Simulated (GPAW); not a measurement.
## 1T-ZrSeTe monolayer in an electric field

Wanted: the out-of-plane polarisability of 1T-ZrSeTe monolayer.

Calculated with GPAW 26.7.0; GPAW, PAW setups; layer in a repeated cell with vacuum, relaxation of atoms and in-plane cell, in the first sound run; inputs show where later runs differ.

### 1. The starting structure

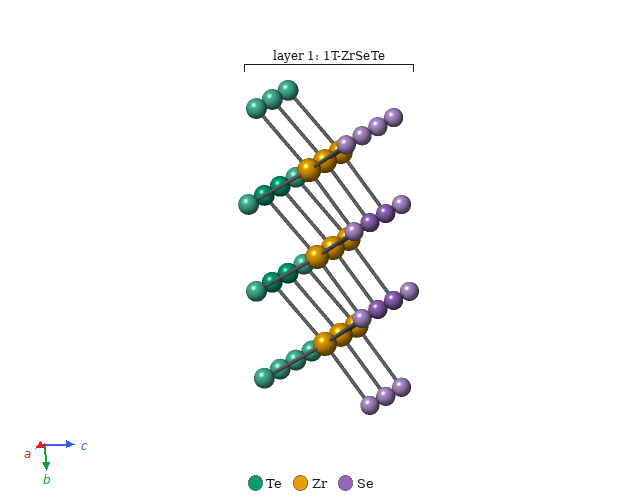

The starting structure, seen from the side, with the c axis across the page (tellurium teal, zirconium orange, selenium purple). 2×2×1 cells are drawn. Some periodic images of atoms are drawn too.

The cell holds 3 atoms: 1 Te, 1 Zr and 1 Se. Its edges and angles: a = 3.885 Å, b = 3.885 Å, c = 17.622 Å, α = 90.0°, β = 90.0°, γ = 120.0°. Vacuum lies along c.

### 2. Relaxation

The atoms are relaxed first, since the surface dipole, and with it the work function, follows the positions of the outer layers.

The input, run.py:

```python
import json
import numpy as np
from ase import Atoms
from ase.filters import FrechetCellFilter
from ase.optimize import BFGS
from gpaw import GPAW, PW

slab = Atoms(
    ['Te', 'Zr', 'Se'],
    positions=[
        [1.94250, 1.12150, 7.00000],
        [0.00000, 0.00000, 8.95437],
        [-0.00000, 2.24301, 10.62198]],
    cell=[[3.885, 0.0, 0.0], [-1.9425, 3.36451, 0.0], [0.0, 0.0, 17.622]],
    pbc=[True, True, True])

slab.calc = GPAW(mode=PW(600), xc='PBE', kpts={'size': (9, 9, 1), 'gamma': True},
                 occupations={'name': 'fermi-dirac', 'width': 0.05}, nbands='160%',
                 convergence={'density': 1e-05}, maxiter=200,
                 symmetry={'tolerance': 1e-3}, txt='slab.txt')
result = {}
# The in-plane cell is free; stress needs a cell that repeats along all three vectors
path = []
opt = BFGS(FrechetCellFilter(slab, mask=[1, 1, 0, 0, 0, 1]), maxstep=0.2)
opt.attach(lambda: path.append((slab.get_potential_energy(), slab.positions.tolist(), slab.get_forces().tolist())))
result['relaxed'] = bool(opt.run(fmax=0.02, steps=45))
result['path'] = path
result['cell'] = slab.cell.tolist()
print('in-plane lattice', slab.cell.cellpar().round(4)[[0, 1, 5]])
energy = slab.get_potential_energy()
fermi = slab.calc.get_fermi_level()
v = slab.calc.get_electrostatic_potential().mean((0, 1)) - fermi
n = slab.calc.get_pseudo_density().mean((0, 1))
L = slab.cell[2, 2]
z = np.arange(len(v)) * L / len(v)
low, high = slab.positions[:, 2].min(), slab.positions[:, 2].max()
below, above = np.interp([low - 4.8, high + 4.8], z, v)
slopes = [np.interp(x, z, np.gradient(v, z)) for x in (low - 4.8, high + 4.8)]
eps = np.array([[slab.calc.get_eigenvalues(k, s) for k in range(len(slab.calc.get_ibz_k_points()))]
                for s in range(slab.calc.get_number_of_spins())]) - fermi
top, bottom = eps[eps < 0].max(), eps[eps > 0].min()
dipole = slab.get_dipole_moment()[2]
print(f'energy {energy:.4f} eV, Fermi level {fermi:.4f} eV, dipole {dipole:.5f} e A')
print(f'potential 4.8 A off the faces, from the Fermi level: lower {below:.4f} eV, upper {above:.4f} eV')
print(f'slope of the potential there: lower {slopes[0]:.5f}, upper {slopes[1]:.5f} eV/A')
print(f'nearest levels on the mesh: {top:.4f} and {bottom:.4f} eV')
print('magnetic moment', round(slab.get_magnetic_moment(), 3))
result.update(energy=energy, fermi=fermi, dipole=dipole, below=below, above=above, slopes=slopes, edges=[top, bottom],
              z=z.tolist(), v=v.tolist(), n=n.tolist(), positions=slab.positions.tolist(),
              forces=slab.get_forces(apply_constraint=False).tolist(), moments=slab.get_magnetic_moments().tolist())
json.dump(result, open('result.json', 'w'))
```

Started as:

```sh
OMP_NUM_THREADS=1 OPENBLAS_NUM_THREADS=1 python run.py
```

Log:

```text
Step          Energy          fmax
BFGS:    0      -17.334390        1.356310
BFGS:    1      -17.380379        1.141344
BFGS:    2      -17.473640        0.312929
BFGS:    3      -17.477948        0.226244
BFGS:    4      -17.480296        0.184325
BFGS:    5      -17.486118        0.175449
BFGS:    6      -17.487601        0.179148
BFGS:    7      -17.489578        0.108846
BFGS:    8      -17.490460        0.060134
BFGS:    9      -17.490790        0.015017
in-plane lattice [  3.8771   3.8771 120.    ]
energy -17.4879 eV, Fermi level -0.8050 eV, dipole -0.00219 e A
potential 4.8 A off the faces, from the Fermi level: lower 4.9073 eV, upper 4.9147 eV
slope of the potential there: lower -0.00176, upper -0.00157 eV/A
nearest levels on the mesh: -0.2981 and 0.0419 eV
magnetic moment 0.0
```

Run time: 4.8 min. Hardware: 1 thread of Arm Neoverse V2, shared host; peak memory 0.36 GiB.

This step gave:

```yaml
dipole_along_the_normal: -0.002191 e·Å
levels_nearest_the_fermi_level_on_the_mesh: -0.2981, 0.04191 eV from the Fermi level
```

Electrostatic potential energy of an electron (without an applied field's), less the Fermi level, planar mean against z:

| z (Å) | electrostatic potential energy of an electron (without an applied field's), less the Fermi level, planar mean (eV) |
| --- | --- |
| 0 | 4.91 |
| 1 | 4.91 |
| 2 | 4.91 |
| 3 | 4.91 |
| 4 | 4.90 |
| 5 | 4.76 |
| 6 | 2.49 |
| 7 | -15.5 |
| 8 | -3.33 |
| 9 | -15.4 |
| 10 | -7.63 |
| 11 | -2.94 |
| 12 | 4.51 |
| 13 | 4.90 |
| 14 | 4.92 |
| 15 | 4.92 |
| 16 | 4.91 |
| 17 | 4.91 |

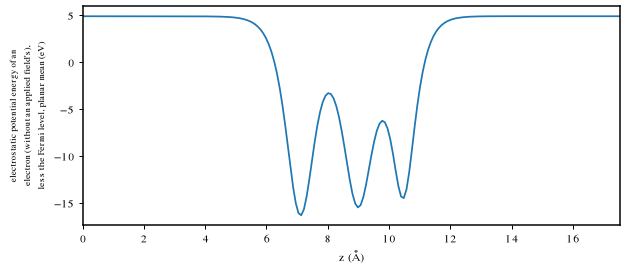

Electrostatic potential energy of an electron (without an applied field's), less the Fermi level, planar mean, plotted against z.

The pseudo valence density, planar mean oscillates, so the rows of the table below give means over windows of 2 Å about each position, cut where the curve ends. Its maxima inside the range that stand out by 2 % of the span (Å: e/Å³): 6.5: 0.246, 7.8: 0.301, 9.0: 0.837, 10.9: 0.287. Its minima: 7.0: 0.0986, 8.1: 0.270, 10.6: 0.194.

Pseudo valence density, planar mean against z; means over each step:

| z (Å) | pseudo valence density, planar mean (e/Å³) |
| --- | --- |
| 2 | 4.0e-6 |
| 4 | 0.00117 |
| 6 | 0.111 |
| 8 | 0.353 |
| 10 | 0.398 |
| 12 | 0.0594 |
| 14 | 1.7e-4 |
| 16 | 0 |

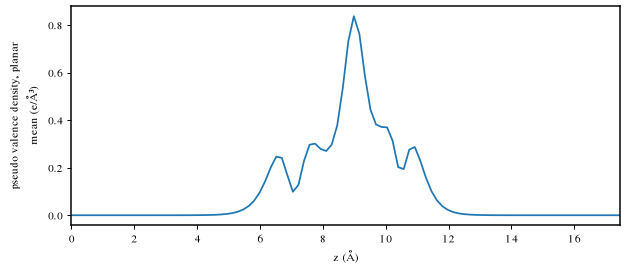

Pseudo valence density, planar mean against z.

The relaxation lowered the energy of the cell by 0.158 eV (energies extrapolated to zero smearing; the optimiser's log prints free energies). The largest force left on a free atom is 0.015 eV/Å.

### 3. Plane waves, PBE

The work function is the vacuum plateau of the electrostatic potential less the Fermi level; a dipole layer lets the two faces have plateaus of their own.

This step: GPAW, PAW setups; slab in vacuum (GPAW 26.7.0).

The cell differs from the one that the last finished run ended in (c 17.622 → 17.370 Å).

Changes to run.py since step 2:

```diff
@@ -3,4 +3,2 @@
 from ase import Atoms
-from ase.filters import FrechetCellFilter
-from ase.optimize import BFGS
 from gpaw import GPAW, PW
@@ -10,21 +8,14 @@
     positions=[
-        [1.94250, 1.12150, 7.00000],
-        [0.00000, 0.00000, 8.95437],
-        [-0.00000, 2.24301, 10.62198]],
-    cell=[[3.885, 0.0, 0.0], [-1.9425, 3.36451, 0.0], [0.0, 0.0, 17.622]],
-    pbc=[True, True, True])
+        [1.93854, 1.11921, 7.00000],
+        [-0.00000, -0.00000, 8.88747],
+        [0.00000, 2.23844, 10.37001]],
+    cell=[[3.87708, 0.0, 0.0], [-1.93854, 3.35765, 0.0], [0.0, 0.0, 17.37]],
+    pbc=[True, True, False])
 
-slab.calc = GPAW(mode=PW(600), xc='PBE', kpts={'size': (9, 9, 1), 'gamma': True},
+slab.calc = GPAW(mode=PW(400), xc='PBE', kpts={'size': (9, 9, 1), 'gamma': True},
                  occupations={'name': 'fermi-dirac', 'width': 0.05}, nbands='160%',
                  convergence={'density': 1e-05}, maxiter=200,
+                 poissonsolver={'dipolelayer': 'xy'},
                  symmetry={'tolerance': 1e-3}, txt='slab.txt')
 result = {}
-# The in-plane cell is free; stress needs a cell that repeats along all three vectors
-path = []
-opt = BFGS(FrechetCellFilter(slab, mask=[1, 1, 0, 0, 0, 1]), maxstep=0.2)
-opt.attach(lambda: path.append((slab.get_potential_energy(), slab.positions.tolist(), slab.get_forces().tolist())))
-result['relaxed'] = bool(opt.run(fmax=0.02, steps=45))
-result['path'] = path
-result['cell'] = slab.cell.tolist()
-print('in-plane lattice', slab.cell.cellpar().round(4)[[0, 1, 5]])
 energy = slab.get_potential_energy()
```

Log:

```text
energy -17.4023 eV, Fermi level -0.7463 eV, dipole -0.00165 e A
potential 4.8 A off the faces, from the Fermi level: lower 4.9020 eV, upper 4.9224 eV
slope of the potential there: lower -0.00019, upper 0.00003 eV/A
nearest levels on the mesh: -0.2975 and 0.0419 eV
magnetic moment 0.0
```

Elapsed: 17 s, on 1 thread; peak memory 0.19 GiB.

Numbers from this step:

```yaml
dipole_along_the_normal: -0.001652 e·Å
levels_nearest_the_fermi_level_on_the_mesh: -0.2975, 0.04189 eV from the Fermi level
upper_work_function: 4.922 eV
lower_work_function: 4.902 eV
```

Electrostatic potential energy of an electron (without an applied field's), less the Fermi level, planar mean against z:

| z (Å) | electrostatic potential energy of an electron (without an applied field's), less the Fermi level, planar mean (eV) |
| --- | --- |
| 0 | 4.91 |
| 1 | 4.90 |
| 2 | 4.90 |
| 3 | 4.90 |
| 4 | 4.89 |
| 5 | 4.71 |
| 6 | 1.68 |
| 7 | -16.2 |
| 8 | -3.44 |
| 9 | -14.9 |
| 10 | -9.30 |
| 11 | -0.996 |
| 12 | 4.63 |
| 13 | 4.91 |
| 14 | 4.92 |
| 15 | 4.92 |
| 16 | 4.92 |
| 17 | 4.92 |

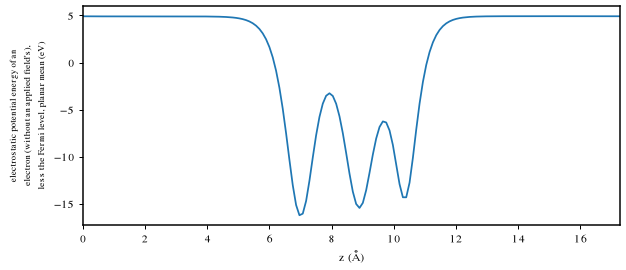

Electrostatic potential energy of an electron (without an applied field's), less the Fermi level, planar mean against z.

The pseudo valence density, planar mean oscillates, so the rows of the table below give means over windows of 1 Å about each position, cut where the curve ends. Its maxima inside the range that stand out by 2 % of the span (Å: e/Å³): 6.4: 0.249, 7.5: 0.302, 8.8: 0.804, 10.7: 0.293. Its minima: 7.1: 0.110, 7.9: 0.270, 10.3: 0.201.

Table of pseudo valence density, planar mean by z; means over each step:

| z (Å) | pseudo valence density, planar mean (e/Å³) |
| --- | --- |
| 3 | 4.4e-5 |
| 4 | 7.1e-4 |
| 5 | 0.0126 |
| 6 | 0.135 |
| 7 | 0.188 |
| 8 | 0.325 |
| 9 | 0.646 |
| 10 | 0.316 |
| 11 | 0.197 |
| 12 | 0.0232 |
| 13 | 0.00110 |
| 14 | 5.1e-5 |

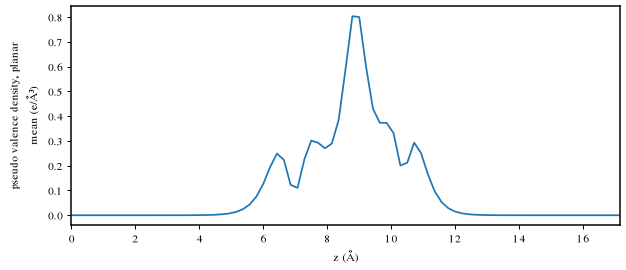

Pseudo valence density, planar mean, plotted against z.

The potential is flat to 1.9e-4 eV/Å where it is read, so the vacuum is wide enough.

### 4. In a field

A uniform field along the normal polarises the slab; the atoms stay fixed, so this is the electronic response alone.

Changes to run.py since step 3:

```diff
@@ -4,2 +4,3 @@
 from gpaw import GPAW, PW
+from gpaw.external import ConstantElectricField
 
@@ -18,2 +19,3 @@
                  poissonsolver={'dipolelayer': 'xy'},
+                 external=ConstantElectricField(-0.2, [0, 0, 1]),
                  symmetry={'tolerance': 1e-3}, txt='slab.txt')
```

Log:

```text
energy -17.4107 eV, Fermi level -0.7382 eV, dipole -0.08269 e A
potential 4.8 A off the faces, from the Fermi level: lower 4.3219 eV, upper 5.4714 eV
slope of the potential there: lower -0.00013, upper 0.00007 eV/A
nearest levels on the mesh: -0.2871 and 0.0415 eV
magnetic moment 0.0
```

Run time: 50 s. Hardware: 1 thread; peak memory 0.28 GiB.

This step gave:

- dipole along the normal: -0.08269 e·Å
- levels nearest the Fermi level on the mesh: -0.2871, 0.04146 eV from the Fermi level
- potential below the slab, the applied field's own ramp left out: 4.322 eV from the Fermi level
- potential above the slab, the applied field's own ramp left out: 5.471 eV from the Fermi level

Electrostatic potential energy of an electron (without an applied field's), less the Fermi level, planar mean against z:

| z (Å) | electrostatic potential energy of an electron (without an applied field's), less the Fermi level, planar mean (eV) |
| --- | --- |
| 0 | 4.90 |
| 2 | 4.32 |
| 4 | 4.31 |
| 6 | 1.19 |
| 8 | -3.56 |
| 10 | -9.05 |
| 12 | 5.16 |
| 14 | 5.47 |
| 16 | 5.47 |

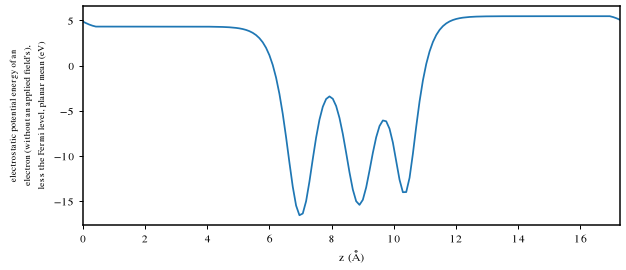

Electrostatic potential energy of an electron (without an applied field's), less the Fermi level, planar mean against z.

The dipole is now -0.0827 e Å, against -0.0017 in the run without a field.

### 5. In a field

Changes to run.py since step 4:

```diff
@@ -19,3 +19,3 @@
                  poissonsolver={'dipolelayer': 'xy'},
-                 external=ConstantElectricField(-0.2, [0, 0, 1]),
+                 external=ConstantElectricField(-0.1, [0, 0, 1]),
                  symmetry={'tolerance': 1e-3}, txt='slab.txt')
```

Log:

```text
energy -17.4045 eV, Fermi level -0.7419 eV, dipole -0.04208 e A
potential 4.8 A off the faces, from the Fermi level: lower 4.6112 eV, upper 5.1962 eV
slope of the potential there: lower -0.00016, upper 0.00005 eV/A
nearest levels on the mesh: -0.2923 and 0.0417 eV
magnetic moment 0.0
```

It took 50 s on 1 thread; peak memory 0.28 GiB.

Numbers from this step:

```yaml
dipole_along_the_normal: -0.04208 e·Å
levels_nearest_the_fermi_level_on_the_mesh: -0.2923, 0.04167 eV from the Fermi level
potential_below_the_slab_the_applied_field_s_own_ramp_left_out: 4.611 eV from the Fermi level
potential_above_the_slab_the_applied_field_s_own_ramp_left_out: 5.196 eV from the Fermi level
```

Electrostatic potential energy of an electron (without an applied field's), less the Fermi level, planar mean against z:

| z (Å) | electrostatic potential energy of an electron (without an applied field's), less the Fermi level, planar mean (eV) |
| --- | --- |
| 0 | 4.90 |
| 2 | 4.61 |
| 4 | 4.60 |
| 6 | 1.43 |
| 8 | -3.50 |
| 10 | -9.18 |
| 12 | 4.89 |
| 14 | 5.20 |
| 16 | 5.20 |

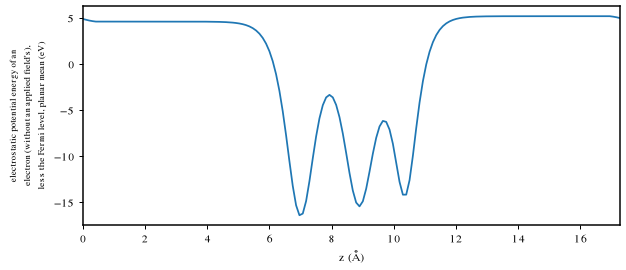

Electrostatic potential energy of an electron (without an applied field's), less the Fermi level, planar mean against z.

The dipole is now -0.0421 e Å, against -0.0017 in the run without a field.

### 6. Field on

Changes to run.py since step 5:

```diff
@@ -19,3 +19,3 @@
                  poissonsolver={'dipolelayer': 'xy'},
-                 external=ConstantElectricField(-0.1, [0, 0, 1]),
+                 external=ConstantElectricField(-0.05, [0, 0, 1]),
                  symmetry={'tolerance': 1e-3}, txt='slab.txt')
```

Log:

```text
energy -17.4029 eV, Fermi level -0.7440 eV, dipole -0.02177 e A
potential 4.8 A off the faces, from the Fermi level: lower 4.7564 eV, upper 5.0591 eV
slope of the potential there: lower -0.00017, upper 0.00004 eV/A
nearest levels on the mesh: -0.2949 and 0.0418 eV
magnetic moment 0.0
```

Wall time 50 s (1 thread); peak memory 0.28 GiB.

### 7. In a field

Changes to run.py since step 6:

```diff
@@ -19,3 +19,3 @@
                  poissonsolver={'dipolelayer': 'xy'},
-                 external=ConstantElectricField(-0.05, [0, 0, 1]),
+                 external=ConstantElectricField(0.05, [0, 0, 1]),
                  symmetry={'tolerance': 1e-3}, txt='slab.txt')
```

Log:

```text
energy -17.4027 eV, Fermi level -0.7489 eV, dipole 0.01885 e A
potential 4.8 A off the faces, from the Fermi level: lower 5.0479 eV, upper 4.7860 eV
slope of the potential there: lower -0.00022, upper 0.00003 eV/A
nearest levels on the mesh: -0.3002 and 0.0420 eV
magnetic moment 0.0
```

Wall time 50 s (1 thread); peak memory 0.28 GiB.

The electrostatic potential energy of an electron (without an applied field's), less the Fermi level, planar mean by z:

| z (Å) | electrostatic potential energy of an electron (without an applied field's), less the Fermi level, planar mean (eV) |
| --- | --- |
| 0 | 4.92 |
| 2 | 5.05 |
| 4 | 5.04 |
| 6 | 1.80 |
| 8 | -3.41 |
| 10 | -9.37 |
| 12 | 4.50 |
| 14 | 4.79 |
| 16 | 4.79 |

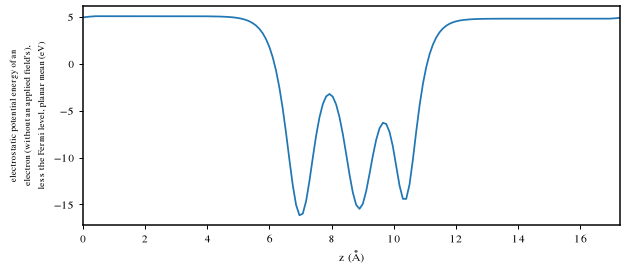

Electrostatic potential energy of an electron (without an applied field's), less the Fermi level, planar mean, plotted against z.

### 8. Field on

Changes to run.py since step 7:

```diff
@@ -19,3 +19,3 @@
                  poissonsolver={'dipolelayer': 'xy'},
-                 external=ConstantElectricField(0.05, [0, 0, 1]),
+                 external=ConstantElectricField(0.1, [0, 0, 1]),
                  symmetry={'tolerance': 1e-3}, txt='slab.txt')
```

Log:

```text
energy -17.4042 eV, Fermi level -0.7517 eV, dipole 0.03918 e A
potential 4.8 A off the faces, from the Fermi level: lower 5.1942 eV, upper 4.6498 eV
slope of the potential there: lower -0.00024, upper 0.00002 eV/A
nearest levels on the mesh: -0.3028 and 0.0421 eV
magnetic moment 0.0
```

It took 50 s on 1 thread; peak memory 0.28 GiB.

The dipole is now 0.0392 e Å, against -0.0017 in the run without a field.

### 9. In a field

Changes to run.py since step 8:

```diff
@@ -19,3 +19,3 @@
                  poissonsolver={'dipolelayer': 'xy'},
-                 external=ConstantElectricField(0.1, [0, 0, 1]),
+                 external=ConstantElectricField(0.2, [0, 0, 1]),
                  symmetry={'tolerance': 1e-3}, txt='slab.txt')
```

Log:

```text
energy -17.4101 eV, Fermi level -0.7578 eV, dipole 0.07985 e A
potential 4.8 A off the faces, from the Fermi level: lower 5.4881 eV, upper 4.3783 eV
slope of the potential there: lower -0.00030, upper 0.00001 eV/A
nearest levels on the mesh: -0.3081 and 0.0423 eV
magnetic moment 0.0
```

Run time: 50 s. Hardware: 1 thread; peak memory 0.28 GiB.

(Part 1 of 2 ends here.)

[Logs are printed without paths, hosts, clocks, repeated set-up lines and the standing remarks that a program may print on its own settings, such as how far it seeks lower states.]

[Hosts, paths, dates, database ids (printed as entryN), source tags and the programs' standing remarks are cut or masked in the printed files.]
